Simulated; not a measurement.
# Ta2NS2 MXene monolayer in a perpendicular field

Aim: how the Ta2NS2 MXene monolayer screens a field along its normal, and what the field does to its bands. A positive field points along +c.

Calculated with an electronic-structure code; plane-wave DFT, PBE-D3(BJ), built-in PAW.

## Step 1: The starting structure

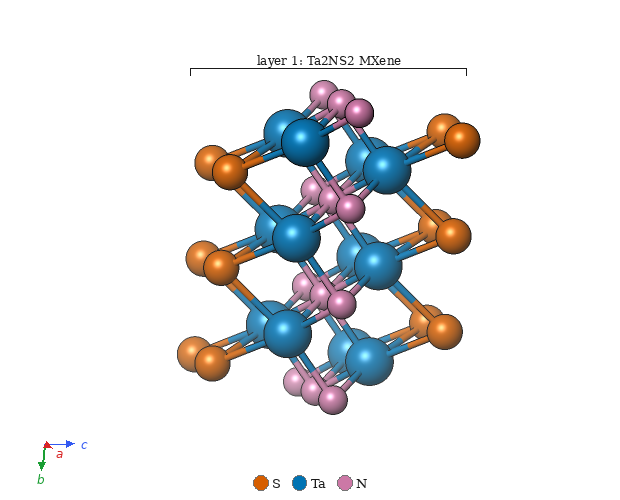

The cell as given, from the side, with the c axis across the page (sulfur orange, tantalum blue, nitrogen pink). 2×3×1 cells are drawn. Some periodic images of atoms are drawn too.

The cell holds 5 atoms: 2 S, 2 Ta and 1 N. Cell: a = 3.155 Å, b = 3.155 Å, c = 43.244 Å, α = 90.0°, β = 90.0°, γ = 120.0°. Vacuum lies along c.

## Step 2: Relaxation

The starting cell is a guess, so the in-plane lattice and the atoms are relaxed first, with the slab cut off from its images along the normal.

input.yaml reads:

```yaml
crystal:
  lattice:
    - [3.15458, 0.0, 0.0]
    - [-1.57729, 2.7319464183, 0.0]
    - [0.0, 0.0, 43.2441631042]
  atoms:
    - { symbol: S, position: [0.3333333333, 0.6666666667, 0.4289596253] }
    - { symbol: Ta, position: [0.6666666667, 0.3333333333, 0.471216619], spin: 1.0 }
    - { symbol: "N", position: [0.0, 0.0, 0.5] }
    - { symbol: Ta, position: [0.3333333333, 0.6666666667, 0.528783381], spin: 1.0 }
    - { symbol: S, position: [0.6666666667, 0.3333333333, 0.5710403747] }
  periodic: [true, true, false]
magnetization:
  spin_polarized: true
kpoints:
  mp_grid: { grid: [12, 12, 1] }
hamiltonian:
  xc: pbe
  dispersion: d3bj
scf:
  occupations: { method: fermi_dirac, width: 0.05 }
  convergence: { dr2_threshold: 1.0e-09 }
relax:
  f_tol: 0.004
  max_steps: 90
  cell: {}
output:
  write_potential: true
  write_density: true
  volumetric_format: npy
```

Launch:

```sh
dft run input.yaml --threads 4 --pin off --max-ram 6144MiB --backend cpu --events-out ev --progress --plain --runs-dir out
```

Numbers of over 12 decimals in the logs are rounded to 6 here.

Log:

```text
Warning: relax.cell: scf.convergence.dr2_threshold = 1e-9 eV is looser than the 1.91839896452e-10 eV advised for a relaxation that steers and ends on the stress (1e-10 eV for each atom of the cell: 5, times the square of relax.cell.stress_2d_tol = 0.05 N/m over 16.1 Å (the atoms' height at the walk's start and 5 Å past either face), 3.097e-2 GPa, over a crystal's default 0.05). What an SCF threshold leaves in a stress goes as its square root, and in the free energy as the threshold itself, and one threshold admits the most on a small cell: [figures from the program's tests cut] Set scf.convergence.dr2_threshold to 1.91839896452e-10 eV or tighter. [rest of the remark cut]
Engine: dft, x86_64-unknown-linux-gnu
Pseudopotentials: kind: paw
Pseudopotential: S, paw, valence charge 6, recommended cutoff 420 eV (normal), S.paw
Pseudopotential: Ta, paw, valence charge 13, recommended cutoff 420 eV (normal), Ta.paw
Pseudopotential: N, paw, valence charge 5, recommended cutoff 420 eV (normal), N.paw
Functional definition: PBE
  parameter kappa = 0.804
  parameter beta = 0.066725
  exchange = pbe_x(kappa = kappa, mu = beta*pi^2/3)
  correlation = pbe_c(beta = beta)
Crystal: 5 atoms, lattice volume = 372.684 Å³
Basis set: ecut = 420 eV, 7189 PW (Γ), exchange–correlation on 48×48×600 points (8 copies of the dense FFT grid, shifted against one another)
Bands: 28, of which v1, the nominal top of the filled ones, is band 22 counted from 1 (21 counted from 0)
Symmetry: 12 space group operations
Space group: P-3m1 (ITA 164), of the structure as read, at distance tolerance 7.2e-5 Å
Magnetic group: BNS 164.85 (UNI 1315), of the structure as read, at distance tolerance 7.2e-5 Å
k-points: 19 of 144
Non-local potential: S, projectors of the file, l = 0: 2, l = 1: 2, l = 2: 2
Non-local potential: Ta, projectors of the file, l = 0: 3, l = 1: 2, l = 2: 2, l = 3: 1
Non-local potential: N, projectors of the file, l = 0: 2, l = 1: 2, l = 2: 1
PAW form: soft (Blöchl's): semilocal exchange-correlation on the pseudo side does not see the compensation charge
PAW one-centre angular grid: S, 110 points (default); XC on 64 Gauss nodes
PAW one-centre angular grid: Ta, 590 points (default); XC on 64 Gauss nodes
PAW one-centre angular grid: N, 110 points (default); XC on 64 Gauss nodes
Initial density: superposition of atomic densities (neutral atoms: chi_scale 0, normalization atom)
Starting moments: Σ|m| = 2 μB on 2 of 5 sites
Initial wavefunctions: pseudopotential atomic-orbital guess
Functional: x = pbe(κ = 0.804, μ = 0.219515), c = pbe(β = 0.066725)
SCF iter   1: F=—  HF=-22060.555206 eV  |F-HF|=—  |Δ(HF+E_count)|=         —  Δρ=2.25e-2 (↑2.25e-2 ↓1.92e-2)  dr2=7.93e0  dr2_m=1.26e-1  M=0.713 μB ∫|m|=0.878 μB  β_m=0.30  ethr=3.10e-3  ⟨swp⟩=13.8  Hψ=8367  notcnv=0
Mixer restart at iter 1: flushing history
preconditioner: auto → LDOS  [metal: Δε(μ)=0.067 eV  Ē_g=9.483 eV  σ=0.050 eV  W_gap=0.32  n_scr=26 (ndim 8)  ℏωp=10.0 eV  f_vac=0.766  D(μ)=2.53/eV (n_scr^D=14)]
spin=Collinear: LDOS preconditioning applied to the charge; magnetization (m = ρ↑ − ρ↓) channel mixes plain (no charge-response kernel on spin).
SCF iter   2: F=—  HF=-22059.380122 eV  |F-HF|=—  |Δ(HF+E_count)|=    1.18e0  Δρ=1.54e-2 (↑1.54e-2 ↓1.29e-2)  dr2=3.67e0  dr2_m=8.10e-2  M=0.554 μB ∫|m|=0.737 μB  β_m=0.58  ethr=3.10e-3  ⟨swp⟩=3.0  Hψ=2261  notcnv=0  defer=36
SCF iter   3: F=—  HF=-22058.650405 eV  |F-HF|=—  |Δ(HF+E_count)|=   7.30e-1  Δρ=2.55e-3 (↑2.53e-3 ↓2.55e-3)  dr2=5.43e-2  dr2_m=8.15e-3  M=0.229 μB ∫|m|=0.363 μB  β_m=0.61  ethr=3.10e-3  ⟨swp⟩=5.1  Hψ=2946  notcnv=0  defer=36
SCF iter   4: F=—  HF=-22058.696132 eV  |F-HF|=—  |Δ(HF+E_count)|=         —  Δρ=1.84e-3 (↑1.84e-3 ↓1.56e-3)  dr2=4.86e-3  dr2_m=7.86e-3  M=0.071 μB ∫|m|=0.148 μB  β_m=0.61  ethr=1.26e-4  ⟨swp⟩=4.3  Hψ=2810  notcnv=0  defer=24
SCF iter   5: F=—  HF=-22058.700114 eV  |F-HF|=—  |Δ(HF+E_count)|=   3.98e-3  Δρ=8.19e-4 (↑8.19e-4 ↓7.35e-4)  dr2=4.70e-4  dr2_m=1.92e-3  M=0.038 μB ∫|m|=0.084 μB  β_m=0.81  ethr=1.13e-5  ⟨swp⟩=3.5  Hψ=2451  notcnv=0  defer=24
SCF iter   6: F=—  HF=-22058.701619 eV  |F-HF|=—  |Δ(HF+E_count)|=   1.50e-3  Δρ=1.84e-4 (↑1.24e-4 ↓1.84e-4)  dr2=9.01e-5  dr2_m=7.00e-5  M=0.007 μB ∫|m|=0.020 μB  β_m=0.83  ethr=1.09e-6  ⟨swp⟩=3.6  Hψ=2581  notcnv=0  defer=24
SCF iter   7: F=—  HF=-22058.701686 eV  |F-HF|=—  |Δ(HF+E_count)|=   6.73e-5  Δρ=4.57e-5 (↑4.57e-5 ↓4.02e-5)  dr2=4.83e-6  dr2_m=5.23e-6  M=0.001 μB ∫|m|=0.006 μB  β_m=0.84  ethr=2.10e-7  ⟨swp⟩=3.3  Hψ=2415  notcnv=0  defer=24
SCF iter   8: F=—  HF=-22058.701699 eV  |F-HF|=—  |Δ(HF+E_count)|=   1.24e-5  Δρ=1.17e-5 (↑1.17e-5 ↓9.94e-6)  dr2=6.17e-7  dr2_m=2.59e-7  M=0.000 μB ∫|m|=0.001 μB  β_m=0.85  ethr=1.12e-8  ⟨swp⟩=3.8  Hψ=2781  notcnv=0  defer=24
SCF iter   9: F=—  HF=-22058.701700 eV  |F-HF|=—  |Δ(HF+E_count)|=   9.63e-7  Δρ=2.79e-6 (↑2.42e-6 ↓2.79e-6)  dr2=3.22e-8  dr2_m=1.85e-8  M=-0.000 μB ∫|m|=0.000 μB  β_m=0.90  ethr=1.43e-9  ⟨swp⟩=3.1  Hψ=2368  notcnv=0  defer=24
SCF iter  10: F=—  HF=-22058.701700 eV  |F-HF|=—  |Δ(HF+E_count)|=   1.99e-7  Δρ=5.97e-7 (↑5.97e-7 ↓4.52e-7)  dr2=9.79e-10  dr2_m=7.75e-10  M=-0.000 μB ∫|m|=0.000 μB  β_m=0.95  ethr=7.49e-11  ⟨swp⟩=3.6  Hψ=2630  notcnv=0  defer=24
SCF iter  11: F=—  HF=-22058.701700 eV  |F-HF|=—  |Δ(HF+E_count)|=   2.12e-8  Δρ=1.33e-7 (↑1.16e-7 ↓1.33e-7)  dr2=4.71e-11  dr2_m=4.07e-11  M=-0.000 μB ∫|m|=0.000 μB  β_m=0.96  ethr=2.28e-12  ⟨swp⟩=4.2  Hψ=2972  notcnv=0  defer=24
SCF iter  12: F=-22058.701700 eV  HF=-22058.701700 eV  |F-HF|=4.37e-11  |Δ(HF+E_count)|=  4.26e-10  Δρ=3.67e-8 (↑2.05e-8 ↓3.67e-8)  dr2=3.61e-12  dr2_m=2.04e-12  M=-0.000 μB ∫|m|=0.000 μB  ethr=1.00e-12  ⟨swp⟩=9.2  Hψ=8320  notcnv=0
WARN: the starting moments were not kept: the SCF closed with an absolute magnetisation of 2.3e-6 μB, where they sum to 2 μB in size (2 sites). That is at most 0.1 of that sum. Measured as dr2_m measures the in/out step, that magnetisation stands 5.2e-13 eV from none, at or under the dr2_threshold of 1.0e-9 eV: it is no larger than a step whose dr2_m would equal this threshold. The system may hold no moment; this SCF [...]
SCF 1 converged in 12 iterations: F = -22058.701700 eV  dr2 = 3.61e-12
  greatest PAW one-centre occupation: 0.999 electrons in one spin orbital (limit 2), on the Ta atom at site 3 (counted from 0), in its partial waves of l = 0
[...]
relax step   6: F+E_penalty+E_count = -22059.49414648 eV  Δ(F+E_penalty+E_count) = -2.356e-5 eV  max|allowed force component| = 6.272e-4 eV/Å  Δτ_max = 0.0010 Å  P = +0.005 N/m  Ω = 403.285 Å³  energy of the carried Pulay correction = -5.984e-3 eV  fix = [c, alpha, beta]  reactions: c +0.000 N/m  (7 SCF iters, accepted)
[...]
relax step   7: F+E_penalty+E_count = -22059.50374182 eV  Δ(F+E_penalty+E_count) = -9.595e-3 eV  max|allowed force component| = 8.668e-4 eV/Å  Δτ_max = 0.0000 Å  P = +0.169 N/m  Ω = 403.285 Å³  fix = [c, alpha, beta]  reactions: c +0.000 N/m  stress off target by 1.69e-1 N/m on what of the cell is left free  SCF on the basis re-selected at this cell (its energy is not comparable with the rows above)  (7 SCF iters)
[...]
relax step   8: F+E_penalty+E_count = -22059.50370690 eV  Δ(F+E_penalty+E_count) = +3.492e-5 eV  max|allowed force component| = 3.867e-3 eV/Å  Δτ_max = 0.0017 Å  P = -0.003 N/m  Ω = 403.807 Å³  energy of the carried Pulay correction = -9.542e-5 eV  fix = [c, alpha, beta]  reactions: c -0.000 N/m  (8 SCF iters, accepted)
iter 1 solved again at ethr=2.26e-7 eV; its pass at ethr=3.10e-3 eV (dr2=9.70e-5 eV) is discarded
SCF iter   1: F=—  HF=-22059.503542 eV  |F-HF|=—  |Δ(HF+E_count)|=         —  Δρ=1.02e-5 (↑1.02e-5 ↓1.02e-5)  dr2=3.82e-8  dr2_m=1.85e-12  M=-0.000 μB ∫|m|=0.000 μB  β_m=0.65  ethr=2.26e-7  ⟨swp⟩=7.1  Hψ=14696  notcnv=0
eigensolver tolerance schedule: the retry pair's looser diagonalisation over-reported the residual by 2540.47 of it (diagonalisation noise at 0.23 of the residual, at the tolerance the schedule requests for it); recorded, not acted on — ethr = c·dr2/N_el stays at c = 1.0e-1
preconditioner: auto → Resta (q_TF=auto, 1.878 Å⁻¹)  ε∞=2.1  [insulator: Δε(μ)=0.179 eV  Ē_g=9.003 eV  σ=0.050 eV  W_gap=0.61  n_scr=24 (ndim 8)  ℏωp=9.6 eV  f_vac=0.787  D(μ)=1.11/eV (n_scr^D=8)  ε∞_Penn≈2.1  vacuum switching on, ρ_ref=5.9e-3 e/Å³]
spin=Collinear: Resta preconditioning applied to the charge; magnetization (m = ρ↑ − ρ↓) channel mixes plain (no charge-response kernel on spin).
SCF iter   2: F=—  HF=-22059.503705 eV  |F-HF|=—  |Δ(HF+E_count)|=   1.64e-4  Δρ=3.59e-6 (↑3.59e-6 ↓3.59e-6)  dr2=7.24e-9  dr2_m=5.02e-13  M=-0.000 μB ∫|m|=0.000 μB  β_m=0.61  ethr=8.88e-11  ⟨swp⟩=5.7  Hψ=3964  notcnv=0
SCF iter   3: F=—  HF=-22059.503803 eV  |F-HF|=—  |Δ(HF+E_count)|=   9.75e-5  Δρ=8.29e-7 (↑8.25e-7 ↓8.29e-7)  dr2=1.10e-8  dr2_m=1.04e-13  M=-0.000 μB ∫|m|=0.000 μB  β_m=0.47  ethr=1.68e-11  ⟨swp⟩=4.9  Hψ=2608  notcnv=0
SCF iter   4: F=—  HF=-22059.503813 eV  |F-HF|=—  |Δ(HF+E_count)|=   9.99e-6  Δρ=1.41e-7 (↑1.41e-7 ↓1.41e-7)  dr2=1.96e-10  dr2_m=8.14e-14  M=-0.000 μB ∫|m|=0.000 μB  β_m=0.49  ethr=1.68e-11  ⟨swp⟩=3.1  Hψ=1673  notcnv=0
SCF iter   5: F=-22059.503814 eV  HF=-22059.503814 eV  |F-HF|=1.54e-7  |Δ(HF+E_count)|=   1.00e-6  Δρ=5.25e-8 (↑5.25e-8 ↓5.05e-8)  dr2=4.12e-11  dr2_m=1.73e-14  M=-0.000 μB ∫|m|=0.000 μB  ethr=1.00e-12  ⟨swp⟩=14.1  Hψ=9734  notcnv=0
the starting moments were not kept: the SCF closed with an absolute magnetisation of 2.2e-7 μB, where they sum to 2 μB in size (2 sites). That is at most 0.1 of that sum. Measured as dr2_m measures the in/out step, that magnetisation stands 4.6e-15 eV from none, at or under the dr2_threshold of 1.0e-9 eV: it is no larger than a step whose dr2_m would equal this threshold.
SCF 9 converged in 5 iterations: F = -22059.503814 eV  dr2 = 4.12e-11
relax step   9: F+E_penalty+E_count = -22059.50381378 eV  Δ(F+E_penalty+E_count) = -1.069e-4 eV  max|allowed force component| = 3.870e-3 eV/Å  Δτ_max = 0.0000 Å  P = -0.002 N/m  Ω = 403.807 Å³  fix = [c, alpha, beta]  reactions: c -0.000 N/m  stress off target by 1.95e-3 N/m on what of the cell is left free  SCF on the basis re-selected at this cell (its energy is not comparable with the rows above)  (5 SCF iters)
basis re-selected at this cell: Δ(F+E_penalty+E_count) = -1.069e-4 eV, ΔP = +0.001 N/m vs the last step (what re-selecting the basis moved, of the pressure what is left beyond the Pulay correction that the steps carried, after the strain that the cell walked since its last selection, with what the two solves' SCF thresholds leave and, on support functions, any second-order correction that the steps lacked; it is no m [...]
WARN: The output density's exchange-correlation potential varies sharply where the density is thin. Do not read a vacuum level from v_tot or v_xc, or from such a field of the output density. On a cell that repeats whose density bears no net charge and no dipole along the vacuum's axis use v_es (v_loc + v_h of the components); under efield.dipole_correction with no amplitude use v_es + v_field, which holds any externa [...]
SCF converged after 5 iterations
Magnetization: -0.0000 μB (21.5000 up, 21.5000 down)
Absolute magnetization: 0.0000 μB (∫|ρ↑−ρ↓|, with the PAW one-centre terms)
Spin contamination: 0.0000 ħ² per cell (⟨S²⟩ above its minimum at these occupations)
Per-site moments (μB) at R_I (Å): [(2.1449938435855828e-8, 1.020684), (-2.480476809057318e-8, 0.912191), (4.229040314744806e-8, 0.912191), (-2.480476804361136e-8, 0.912191), (2.1449938446109602e-8, 1.020684)]
Free energy (F): -22059.503814 eV
Harris-Foulkes:  -22059.503814 eV  (|F-HF|=1.54e-7)
Internal energy: -22059.494337 eV  (E = F + TS)
E sigma→0 (E₀):  -22059.499075 eV
Entropy (-TS):   -0.009477 eV (-1.895 meV/atom)
Fermi energy:    -5.047213 eV
--- Per-component energies (eV) ---
  E_band       = -1100.077814
  E_kinetic    = 1080.877068
  E_local      = -158976.616872  (includes V_loc(G=0)·N_el)
  E_nonlocal   = 131.470003
  E_hartree    = 78791.240397
  E_xc         = -693.685429
  E_vxc        = -662.678866  (∫ρ·V_xc dr)
  E_paw        = -18121.461752  (= ΣΔE_a)
  E_vpaw       = -255.611888  (= ΣTr[D̂ρ^β])
  E_aug_tail   = 0.000390  (compensation charges beyond the density's cutoff)
  E_ewald      = 75730.407314
  E_disp       = -1.725456  (pairwise vdW)
  E_smearing   = -0.009477  (= −TS)
  E_closure    = -0.000000  (closes the sum)
  Σ components = -22059.503814   (vs F -22059.503814, Δ=0.00e0)
--- Forces (eV/Å), atoms counted from 1 ---
  atom   1  S      0.00000000     0.00000000    -0.00291463
  atom   2  Ta    -0.00000000    -0.00000000     0.00387046
  atom   3  N      0.00000000    -0.00000000     0.00000000
  atom   4  Ta     0.00000000     0.00000000    -0.00387046
  atom   5  S     -0.00000000    -0.00000000     0.00291463
  max |Σ_I F_I| component: 1.50e-17 eV/Å
--- 2D stress c σ (N/m, compression-positive) ---
       -0.001951       0.000000      -0.000000
       -0.000000      -0.001951      -0.000000
       -0.000000      -0.000000      -0.000000
  P = ½ c Tr σ = -0.0020 N/m
--- Band table (eV; the first three rows and the last of 38) ---
  k-point 0 ↑: bands = [... 18 lower, -6.4456, -6.4456, -6.1849, -6.1849, -5.4313, -4.3934, -3.6326, -3.6326, ... 2 higher]
  k-point 1 ↑: bands = [... 18 lower, -7.1947, -6.9693, -6.2017, -5.6734, -5.1880, -4.0960, -3.6418, -3.5065, ... 2 higher]
  k-point 2 ↑: bands = [... 18 lower, -7.4647, -7.3068, -6.7699, -5.2409, -4.7980, -3.8590, -3.2466, -3.0298, ... 2 higher]
  k-point 18 ↓: bands = [... 18 lower, -8.9372, -8.9372, -5.2245, -5.2245, -4.5504, -2.5016, -2.5016, -2.1052, ... 2 higher]
  the weakly bound empty levels are not read free of the cell's end (no_gap_told)
--- Relaxed structure (7 steps of the walk, 7 accepted, 2 SCFs on fresh bases) ---
  F+E_penalty+E_count = -22059.50381378 eV   max|allowed force component| = 3.870e-3 eV/Å   (the final SCF, on the basis selected at the relaxed cell)
  cell:  # Å, volume = 403.8073 Å³
    - [3.283659, 0, 0]
    - [-1.641829, 2.843732, 0]
    - [0, 0, 43.2441631042]
  atoms:
    - { symbol: S, position: [0.333333, 0.666667, 0.436904] }
    - { symbol: Ta, position: [0.666667, 0.333333, 0.473674] }
    - { symbol: N, position: [0, 0, 0.5] }
    - { symbol: Ta, position: [0.333333, 0.666667, 0.526326] }
    - { symbol: S, position: [0.666667, 0.333333, 0.563096] }
```

It took 48 s on 4 threads of Intel Xeon Platinum 8488C (Sapphire Rapids), shared host; peak memory 1.2 GiB.

Step by step:

```
step  energy less that of the first step (eV)  largest force component (eV/Å)  volume (Å³)
   1                                   0.0000                          2.4017       372.68
   2                                  -0.5279                          0.9206       376.64
   3                                  -0.7461                          0.9793       406.68
   4                                  -0.7898                          0.1718       401.34
   5                                  -0.7924                          0.0129       403.34
   6                                  -0.7924                          0.0006       403.28
  7*                                  -0.8020                          0.0009       403.28
   8                                  -0.8020                          0.0039       403.81
  9*                                  -0.8021                          0.0039       403.81
```

Relaxation steps marked * repeat the geometry before them on a plane-wave basis chosen anew for their cell, so energy and pressure can jump there.

The run keeps the 12 symmetry operations that it works with, so distortions that break them were not tested.

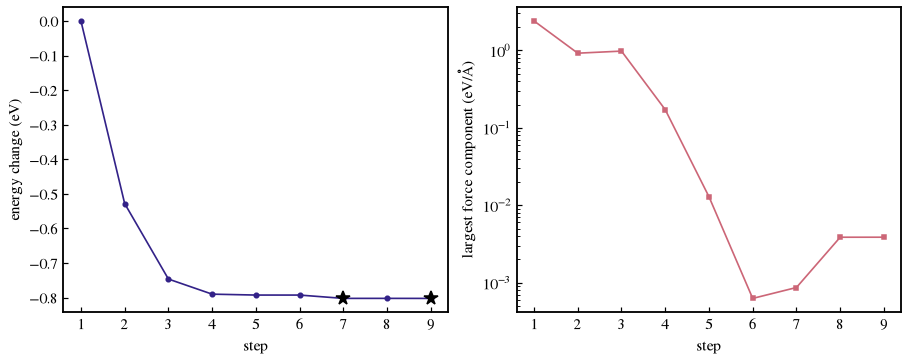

Energy and largest force along the relaxation. Stars mark steps on a basis chosen anew.

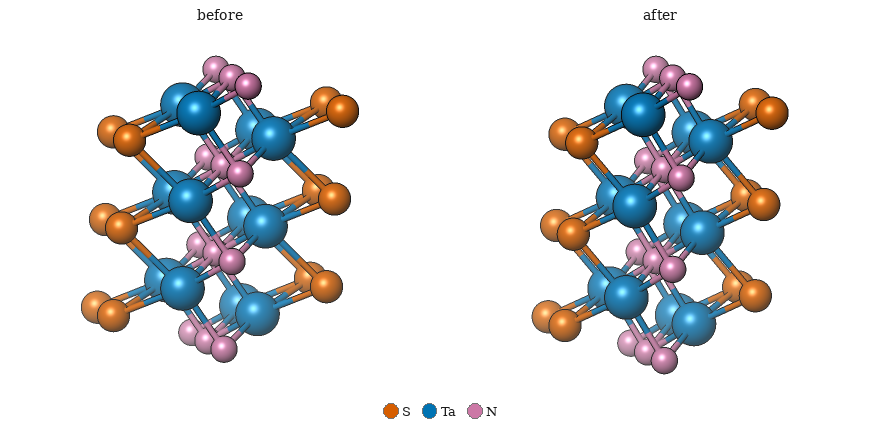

Before and after, at one scale.

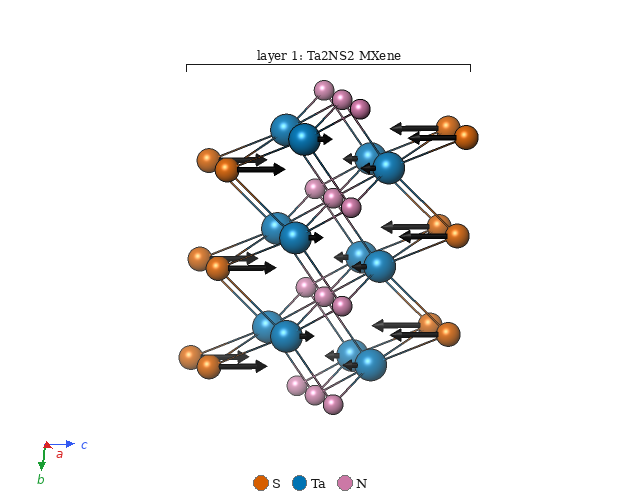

Displacements in the relaxation, exaggerated, measured against the changing cell; the longest in the cell stands for 0.34 Å. 2×3×1 cells are drawn. Some periodic images of atoms are drawn too.

```
cell as run  before  after  change
      a (Å)   3.155  3.284  +4.1 %
      b (Å)   3.155  3.284  +4.1 %
```

The atoms that moved most (Å, along periodic axes as changes of fractional coordinates times the final cell, across vacuum about the mean position):

```
atom     dx     dy      dz  length
  S1  0.000  0.000   0.344   0.344
  S5  0.000  0.000  -0.344   0.344
 Ta2  0.000  0.000   0.106   0.106
 Ta4  0.000  0.000  -0.106   0.106
```

Final coordinates:

```xyz
5
Lattice="3.2837 0.0000 0.0000 -1.6418 2.8437 0.0000 0.0000 0.0000 43.2442" Properties=species:S:1:pos:R:3
S     0.0000    1.8958   18.8935
Ta    1.6418    0.9479   20.4836
N     0.0000    0.0000   21.6221
Ta    0.0000    1.8958   22.7605
S     1.6418    0.9479   24.3506
```

This step gave:

```yaml
energy_at_zero_smearing: -22059.4991 eV
```

The lattice constant a goes from 3.155 to 3.284 Å.

(Continued in part 2 of 4.)

[Logs are printed without paths, hosts, clocks, repeated set-up lines and the standing remarks that a program may print on its own settings, such as how far it seeks lower states.]

[Hosts, paths, dates, database ids (printed as entryN), source tags and the programs' standing remarks are cut or masked in the printed files.]

[Maps of the electrostatic potential energy from the program leave out the sawtooth potential of an applied field or a dipole correction, so their vacuum need not be flat; planar profiles and work functions include it.]
